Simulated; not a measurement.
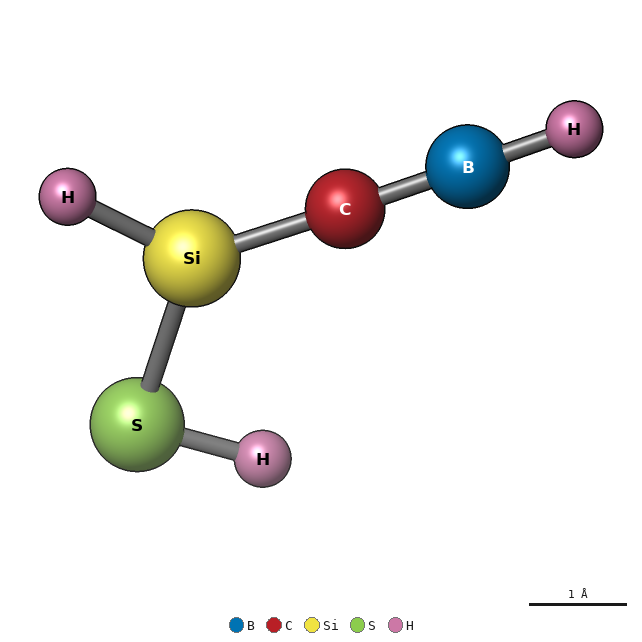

Source: calculation with the program.

Rendered structure (ball-and-stick style).

What does the picture show?

The molecule is CH₃BSSi. This geometry has Cs symmetry. All atoms lie on one plane. Coordination: 1 B linear; 1 C linear; 1 Si trigonal planar; 1 S bent.

The run behind this (7 atoms in its input) needed 9 s of wall time on 2 threads of Arm Neoverse V1. The host was shared, and the program was a development build.
